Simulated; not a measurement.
**Single-point calculation, with input and output: EuI2**

System: EuI2 (P2₁/c, 24 atoms in the cell).
Method: DFT r2SCAN, scalar-relativistic, plane waves, PAW.

The structure was built on a prototype by a generator; it need not be a known phase. The run did not end well. It belongs to a series of runs on one base structure; here: all 8 sites taken by Eu. Figures and captions count atoms from 1; the log counts them from 0 in places.

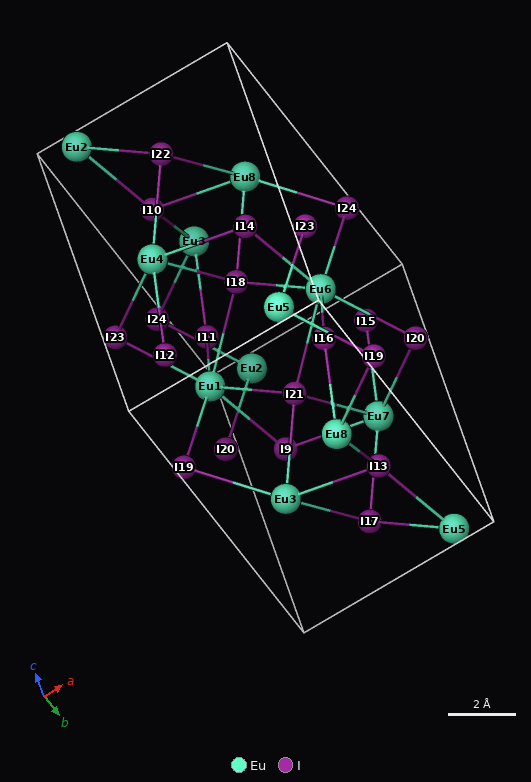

Fig. 1: The structure (ball-and-stick view of the cell of the calculation, seen at an oblique angle; atoms are numbered from 1 in the order of the input). An atom can appear more than once, as a periodic image. Near neighbours in the periodic cell (some may lie outside the picture): Eu has 7 I at 3.26 to 3.41 Å; I has 3 Eu at 3.26 to 3.35 Å; I has 4 Eu at 3.35 to 3.41 Å.

What the run reported:

```tsv
quantity	value
outcome	stopped at the time limit
space group (tolerance 0.01 Å)	P2₁/c (14)
hardware	8 threads of Intel Xeon @ 2.50GHz (Skylake/Cascade Lake), 32 GiB of memory available, shared host
wall time	2.4 min (CPU time 18 min)
peak memory	13 GiB
```

What went wrong:

The run was cut off by its time limit, so the output is incomplete. The electronic state found may not be the lowest one.

Input file:
```yaml
crystal:
  lattice:
    - [6.4822006106, 0.0, 7.8962242609]
    - [-7.7331551215, 8.234311547, -0.0290459812]
    - [-7.7331551215, -8.234311547, -0.0290459812]
  atoms:
    - { symbol: Eu, position: [0.1921986678, 0.4793164511, 0.4261400375], spin: 7.64 }
    - { symbol: Eu, position: [0.1921986678, 0.9793164511, 0.9261400375], spin: 7.64 }
    - { symbol: Eu, position: [0.3078013322, 0.5738599625, 0.0206835489], spin: 7.64 }
    - { symbol: Eu, position: [0.3078013322, 0.0738599625, 0.5206835489], spin: 7.64 }
    - { symbol: Eu, position: [0.8078013322, 0.0206835489, 0.0738599625], spin: 7.64 }
    - { symbol: Eu, position: [0.8078013322, 0.5206835489, 0.5738599625], spin: 7.64 }
    - { symbol: Eu, position: [0.6921986678, 0.9261400375, 0.4793164511], spin: 7.64 }
    - { symbol: Eu, position: [0.6921986678, 0.4261400375, 0.9793164511], spin: 7.64 }
    - { symbol: I, position: [0.2927158727, 0.7923054927, 0.4087694958] }
    - { symbol: I, position: [0.2927158727, 0.2923054927, 0.9087694958] }
    - { symbol: I, position: [0.2072841273, 0.5912305042, 0.7076945073] }
    - { symbol: I, position: [0.2072841273, 0.0912305042, 0.2076945073] }
    - { symbol: I, position: [0.7072841273, 0.7076945073, 0.0912305042] }
    - { symbol: I, position: [0.7072841273, 0.2076945073, 0.5912305042] }
    - { symbol: I, position: [0.7927158727, 0.9087694958, 0.7923054927] }
    - { symbol: I, position: [0.7927158727, 0.4087694958, 0.2923054927] }
    - { symbol: I, position: [0.4938180837, 0.9182275066, 0.1491185587] }
    - { symbol: I, position: [0.4938180837, 0.4182275066, 0.6491185587] }
    - { symbol: I, position: [0.0061819163, 0.3508814413, 0.0817724934] }
    - { symbol: I, position: [0.0061819163, 0.8508814413, 0.5817724934] }
    - { symbol: I, position: [0.5061819163, 0.5817724934, 0.3508814413] }
    - { symbol: I, position: [0.5061819163, 0.0817724934, 0.8508814413] }
    - { symbol: I, position: [0.9938180837, 0.1491185587, 0.4182275066] }
    - { symbol: I, position: [0.9938180837, 0.6491185587, 0.9182275066] }
basis:
  ecutwfc: 500
kpoints:
  mp_grid: { grid: [2, 2, 2] }
hamiltonian:
  xc: r2scan
scf:
  occupations: { method: gaussian, width: 0.02 }
  lower_state_search: "off"
output:
  forces: true
  stress: true
  eigenvalues: true
  populations: true
magnetization:
  spin_polarized: true
```

Launch command:
```bash
dft run input.yaml --threads 8 --pin off --max-ram 14336MiB --backend cpu --events-out ev --progress --plain --runs-dir out
```

The program's output:
```
Eu: projections on atomic orbitals take those of the free atom [Kr 4d10] 4f7 5s2 5p6 5d0 6s2, of charge +0.00 (hamiltonian.pseudopotentials.projection_atoms); the dataset's partial waves leave at most 1.0e-3 of an orbital's norm unspanned inside its sphere
Engine: dft, x86_64-unknown-linux-gnu
Pseudopotentials: kind: paw
Pseudopotential: Eu, paw, valence charge 17, recommended cutoff 500 eV (meta_gga), Eu.paw
Pseudopotential: I, paw, valence charge 17, recommended cutoff 500 eV (meta_gga), I.paw
Functional definition: r2SCAN
  parameter k0 = 0.174
  parameter k1 = 0.065
  parameter a1 = 4.9479
  exchange = r2scan_x(k0 = k0, k1 = k1, a1 = a1)
  correlation = r2scan_c
Crystal: 24 atoms, lattice volume = 1002.518 Å³
Basis set: ecut = 500 eV, 25439 PW (Γ), exchange–correlation on 300×360×360 points (64 copies of the dense FFT grid, shifted against one another)
Bands: 282, of which v1, the nominal top of the filled ones, is band 204 counted from 1 (203 counted from 0)
Symmetry: 8 space group operations
Space group: P21/c (ITA 14), of the structure as read, at distance tolerance 1.0e-4 Å
Magnetic group: BNS 14.75 (UNI 82), of the structure as read, at distance tolerance 1.0e-4 Å
k-points: 6 of 8
Non-local potential: Eu, projectors of the file, l = 0: 3, l = 1: 2, l = 2: 2, l = 3: 3
Non-local potential: I, projectors of the file, l = 0: 2, l = 1: 2, l = 2: 2, l = 3: 2
PAW form: soft (Blöchl's): semilocal exchange-correlation on the pseudo side does not see the compensation charge
PAW frozen core: Eu, regenerated for the run's functional (the file was generated under x = pbe(κ = 0.804, μ = 0.2195149727645171), c = pbe(β = 0.06672455060314922))
PAW frozen core: I, regenerated for the run's functional (the file was generated under x = pbe(κ = 0.804, μ = 0.2195149727645171), c = pbe(β = 0.06672455060314922))
PAW one-centre angular grid: Eu, 2702 points (default); XC on 160 Gauss nodes
PAW one-centre angular grid: I, 590 points (default); XC on 160 Gauss nodes
Initial density: superposition of atomic densities (chi_scale 0.1, normalization cell)
Starting moments: Σ|m| = 61.12 μB on 8 of 24 sites
Initial wavefunctions: pseudopotential atomic-orbital guess
Functional: x = r2scan, c = r2scan; τ floored in thin density (d = 2e-4 eV/Å³)
SCF iter   1: F=-190721.911573 eV  HF=-190703.197516 eV  |F-HF|=1.87e1  |Δ(HF+E_count)|=         —  Δρ=1.77e-1 (↑1.77e-1 ↓1.30e-1)  dr2=2.41e1  dr2_τ=3.20e0  dr2_m=2.15e2  M=56.000 μB ∫|m|=59.479 μB  β_m=1.00  ethr=3.10e-3  ⟨swp⟩=6.7  Hψ=13247  notcnv=0  defer=9
preconditioner: auto → Resta (q_TF=auto, 2.349 Å⁻¹)  ε∞=4.3  [insulator: Δε(μ)=2.821 eV  Ē_g=9.260 eV  σ=0.020 eV  W_gap=1.00  n_scr=224 (ndim 8)  ℏωp=16.9 eV  f_vac=0.071  D(μ)=0.00/eV (n_scr^D=0)  ε∞_Penn≈4.3]
spin=Collinear: Resta preconditioning applied to the charge; magnetization (m = ρ↑ − ρ↓) channel mixes plain (no charge-response kernel on spin).
SCF iter   2: F=-190727.980058 eV  HF=-190651.627253 eV  |F-HF|=7.64e1  |Δ(HF+E_count)|=    5.16e1  Δρ=3.82e-2 (↑3.82e-2 ↓1.52e-2)  dr2=6.42e0  dr2_τ=4.49e-1  dr2_m=6.04e0  M=56.000 μB ∫|m|=58.071 μB  β_m=1.00  ethr=3.10e-3  ⟨swp⟩=4.2  Hψ=7210  notcnv=0  defer=520  κ⁻¹=1.0e0(r=1)
SCF iter   3: F=-190729.865281 eV  HF=-190673.716327 eV  |F-HF|=5.61e1  |Δ(HF+E_count)|=    2.21e1  Δρ=6.46e-3 (↑6.46e-3 ↓3.25e-3)  dr2=8.59e-1  dr2_τ=2.26e-2  dr2_m=6.58e-2  M=56.000 μB ∫|m|=57.626 μB  β_m=1.00  ethr=1.57e-3  ⟨swp⟩=6.5  Hψ=8613  notcnv=0  defer=544  κ⁻¹=1.0e-2(r=2)
SCF iter   4: F=-190732.157296 eV  HF=-190700.939345 eV  |F-HF|=3.12e1  |Δ(HF+E_count)|=    2.72e1  Δρ=2.70e-3 (↑2.70e-3 ↓2.32e-3)  dr2=1.02e-1  dr2_τ=2.28e-2  dr2_m=4.12e-2  M=56.000 μB ∫|m|=57.527 μB  β_m=0.30  ethr=2.11e-4  ⟨swp⟩=5.8  Hψ=6712  notcnv=0  defer=537  κ⁻¹=1.5e-3(r=3)
SCF iter   5: F=-190733.395970 eV  HF=-190718.746731 eV  |F-HF|=1.46e1  |Δ(HF+E_count)|=    1.78e1  Δρ=4.32e-3 (↑4.32e-3 ↓3.15e-3)  dr2=2.84e-2  dr2_τ=1.97e-2  dr2_m=1.13e-1  M=56.000 μB ∫|m|=57.443 μB  β_m=1.20  ethr=2.50e-5  ⟨swp⟩=7.1  Hψ=8222  notcnv=0  defer=539
Mixer restart at iter 5: flushing history
spin-set hold released at iteration 5 (site moments contracting): the magnetisation degrees of freedom join the quasi-Newton model from the next iteration; the mixer history was flushed
SCF iter   6: F=-190734.193798 eV  HF=-190727.032167 eV  |F-HF|=7.16e0  |Δ(HF+E_count)|=    8.29e0  Δρ=1.73e-3 (↑1.73e-3 ↓1.63e-3)  dr2=1.51e-2  dr2_τ=1.59e-2  dr2_m=1.38e-2  M=56.000 μB ∫|m|=57.404 μB  β_m=1.20  ethr=6.95e-6  ⟨swp⟩=5.9  Hψ=7391  notcnv=0  defer=533  κ⁻¹=1.0e0(r=1)
SCF iter   7: F=-190734.615252 eV  HF=-190732.489897 eV  |F-HF|=2.13e0  |Δ(HF+E_count)|=    5.46e0  Δρ=1.19e-3 (↑1.19e-3 ↓7.87e-4)  dr2=5.69e-3  dr2_τ=2.24e-3  dr2_m=4.91e-3  M=56.000 μB ∫|m|=57.350 μB  β_m=1.20  ethr=3.70e-6  ⟨swp⟩=5.9  Hψ=7266  notcnv=0  defer=537  κ⁻¹=1.7e-1(r=2)
SCF iter   8: F=-190734.757133 eV  HF=-190734.676115 eV  |F-HF|=8.10e-2  |Δ(HF+E_count)|=    2.19e0  Δρ=4.13e-4 (↑4.13e-4 ↓2.29e-4)  dr2=1.54e-3  dr2_τ=6.99e-5  dr2_m=2.30e-4  M=56.000 μB ∫|m|=57.301 μB  β_m=1.20  ethr=1.40e-6  ⟨swp⟩=5.8  Hψ=7304  notcnv=0  defer=531  κ⁻¹=2.2e-2(r=3)
SCF iter   9: F=-190734.761989 eV  HF=-190734.769915 eV  |F-HF|=7.93e-3  |Δ(HF+E_count)|=   9.38e-2  Δρ=1.62e-4 (↑1.42e-4 ↓1.62e-4)  dr2=6.32e-4  dr2_τ=1.28e-5  dr2_m=7.46e-6  M=56.000 μB ∫|m|=57.287 μB  β_m=1.20  ethr=3.77e-7  ⟨swp⟩=4.1  Hψ=6315  notcnv=0  defer=531  κ⁻¹=1.5e-3(r=4)
SCF iter  10: F=-190734.761744 eV  HF=-190734.751173 eV  |F-HF|=1.06e-2  |Δ(HF+E_count)|=   1.87e-2  Δρ=1.07e-4 (↑6.15e-5 ↓1.07e-4)  dr2=1.58e-4  dr2_τ=2.04e-5  dr2_m=4.01e-5  M=56.000 μB ∫|m|=57.288 μB  β_m=1.20  ethr=1.55e-7  ⟨swp⟩=2.5  Hψ=4897  notcnv=0  defer=531  κ⁻¹=8.0e-4(r=5)
SCF iter  11: F=-190734.762907 eV  HF=-190734.764316 eV  |F-HF|=1.41e-3  |Δ(HF+E_count)|=   1.31e-2  Δρ=3.06e-5 (↑3.06e-5 ↓2.85e-5)  dr2=2.13e-5  dr2_τ=3.97e-7  dr2_m=3.35e-7  M=56.000 μB ∫|m|=57.296 μB  β_m=1.20  ethr=3.88e-8  ⟨swp⟩=3.8  Hψ=6081  notcnv=0  defer=531  κ⁻¹=1.5e-4(r=6)
SCF iter  12: F=-190734.763213 eV  HF=-190734.763674 eV  |F-HF|=4.61e-4  |Δ(HF+E_count)|=   6.42e-4  Δρ=2.28e-5 (↑2.03e-5 ↓2.28e-5)  dr2=1.35e-5  dr2_τ=3.47e-7  dr2_m=4.46e-7  M=56.000 μB ∫|m|=57.295 μB  β_m=1.20  ethr=5.21e-9  ⟨swp⟩=2.3  Hψ=4888  notcnv=0  defer=531  κ⁻¹=1.9e-5(r=7)
SCF iter  13: F=-190734.763207 eV  HF=-190734.762882 eV  |F-HF|=3.26e-4  |Δ(HF+E_count)|=   7.92e-4  Δρ=1.48e-5 (↑1.48e-5 ↓1.31e-5)  dr2=3.53e-6  dr2_τ=5.54e-7  dr2_m=8.87e-7  M=56.000 μB ∫|m|=57.293 μB  β_m=1.20  ethr=3.30e-9  ⟨swp⟩=3.0  Hψ=4707  notcnv=0  defer=531  κ⁻¹=6.9e-6(r=8)
SCF iter  14: F=-190734.763247 eV  HF=-190734.763252 eV  |F-HF|=4.48e-6  |Δ(HF+E_count)|=   3.70e-4  Δρ=6.82e-6 (↑6.82e-6 ↓6.64e-6)  dr2=1.38e-6  dr2_τ=3.17e-8  dr2_m=5.01e-8  M=56.000 μB ∫|m|=57.294 μB  β_m=1.20  ethr=8.66e-10  ⟨swp⟩=3.0  Hψ=5079  notcnv=0  defer=531  κ⁻¹=1.5e-5(r=8)
SCF iter  15: F=-190734.763244 eV  HF=-190734.763215 eV  |F-HF|=2.91e-5  |Δ(HF+E_count)|=   3.65e-5  Δρ=3.99e-6 (↑3.28e-6 ↓3.99e-6)  dr2=1.61e-7  dr2_τ=4.53e-8  dr2_m=9.14e-8  M=56.000 μB ∫|m|=57.294 μB  β_m=1.20  ethr=3.38e-10  ⟨swp⟩=3.0  Hψ=4677  notcnv=0  defer=531  κ⁻¹=1.3e-5(r=8)
SCF iter  16: F=-190734.763248 eV  HF=-190734.763249 eV  |F-HF|=1.37e-6  |Δ(HF+E_count)|=   3.39e-5  Δρ=1.19e-6 (↑1.19e-6 ↓1.09e-6)  dr2=4.15e-8  dr2_τ=8.73e-10  dr2_m=4.30e-10  M=56.000 μB ∫|m|=57.294 μB  β_m=1.20  ethr=2.45e-11  ⟨swp⟩=17.8  Hψ=20978  notcnv=0  κ⁻¹=9.3e-6(r=8)
SCF iter  17: F=-190734.763248 eV  HF=-190734.763248 eV  |F-HF|=3.69e-7  |Δ(HF+E_count)|=   9.66e-7  Δρ=5.53e-7 (↑5.53e-7 ↓4.09e-7)  dr2=7.88e-9  dr2_τ=2.88e-10  dr2_m=5.75e-10  M=56.000 μB ∫|m|=57.294 μB  β_m=1.20  ethr=1.02e-11  ⟨swp⟩=4.2  Hψ=9065  notcnv=0  κ⁻¹=1.0e-5(r=8)
SCF iter  18: F=-190734.763248 eV  HF=-190734.763248 eV  |F-HF|=7.28e-8  |Δ(HF+E_count)|=   4.52e-7  Δρ=3.98e-7 (↑3.97e-7 ↓3.98e-7)  dr2=3.00e-9  dr2_τ=4.56e-10  dr2_m=8.72e-10  M=56.000 μB ∫|m|=57.294 μB  β_m=1.20  ethr=1.93e-12  ⟨swp⟩=3.5  Hψ=7996  notcnv=0  κ⁻¹=4.2e-6(r=8)
```

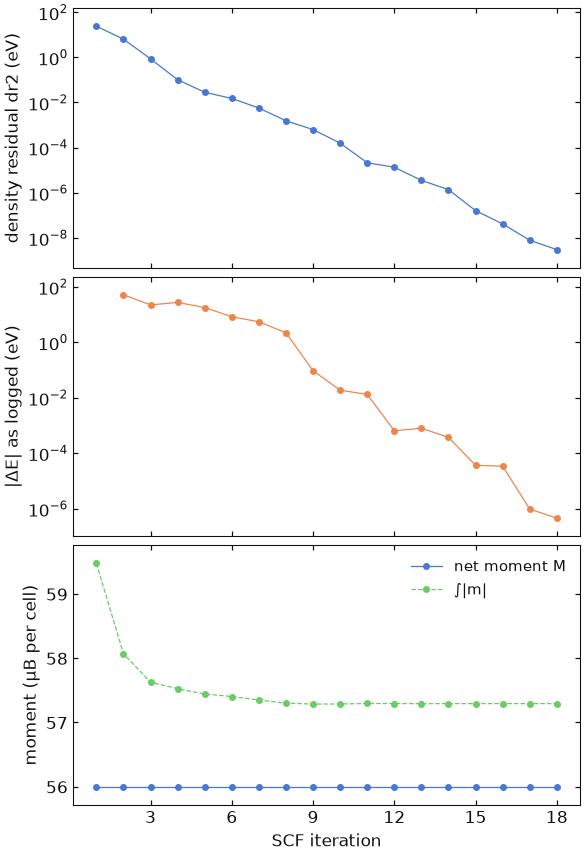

Fig. 2: Convergence of the self-consistent field: density residual dr2, size of the energy change and magnetic moment against the SCF iteration. The run ended after 18 iterations. The net moment stays at 56.0 μB per cell.
